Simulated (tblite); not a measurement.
# C10H14: the cost of one run

Computed with tblite 0.8.0 and PySCF 2.14.0, with density-fitted response routines of our own, on a single molecule in the gas phase. Atoms count from 0, in the outputs and in this text.

**1. Starting geometry**

24 atoms, charge 0, multiplicity 1; geometry from: force field or distance geometry start.

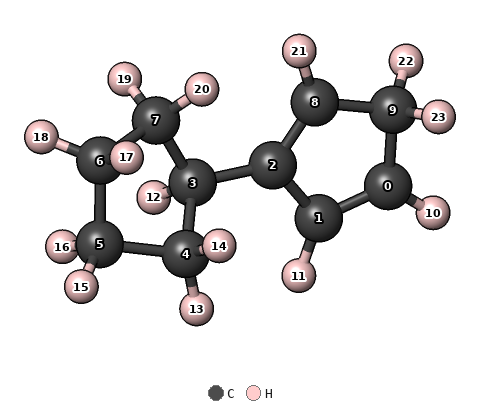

The starting geometry (carbon dark grey, hydrogen pink), atoms numbered.

**2. Geometry optimisation with GFN2-xTB**

The job: settings as JSON, then the geometry in Å.

```
{"job": {"kind": "relax", "xc": "GFN2-xTB", "basis": "xTB"}, "charge": 0, "multiplicity": 1}
C      3.150100    -0.469400     0.525600
C      1.927600    -0.963400     0.715900
C      0.993600    -0.215500    -0.119800
C     -0.451400    -0.498100    -0.158300
C     -1.167900    -0.274200     1.177700
C     -2.616400    -0.433400     0.676400
C     -2.614800     0.547900    -0.480500
C     -1.232200     0.390700    -1.078700
C      1.666500     0.709200    -0.796300
C      3.112900     0.640800    -0.443200
H      4.020400    -0.835300     1.020300
H      1.650500    -1.795000     1.392800
H     -0.666800    -1.580700    -0.390300
H     -0.906200    -1.011600     1.942100
H     -1.087900     0.789800     1.505500
H     -3.359200    -0.209400     1.459300
H     -2.752200    -1.463000     0.249600
H     -2.695000     1.596600    -0.089500
H     -3.439500     0.333300    -1.163600
H     -1.282200    -0.083800    -2.083400
H     -0.710400     1.347900    -1.162400
H      1.293500     1.446200    -1.508500
H      3.744100     0.509000    -1.323200
H      3.411000     1.541200     0.140200
```

Run with:

```bash
> OMP_NUM_THREADS=1 python probes_run.py task.json out
```

This one command runs all jobs of the session in turn.

Q: Estimate the wall time and peak memory of this first job on 1 thread of Arm Neoverse N1, shared host.

About 2.2 s, with a peak of 0.18 GiB.
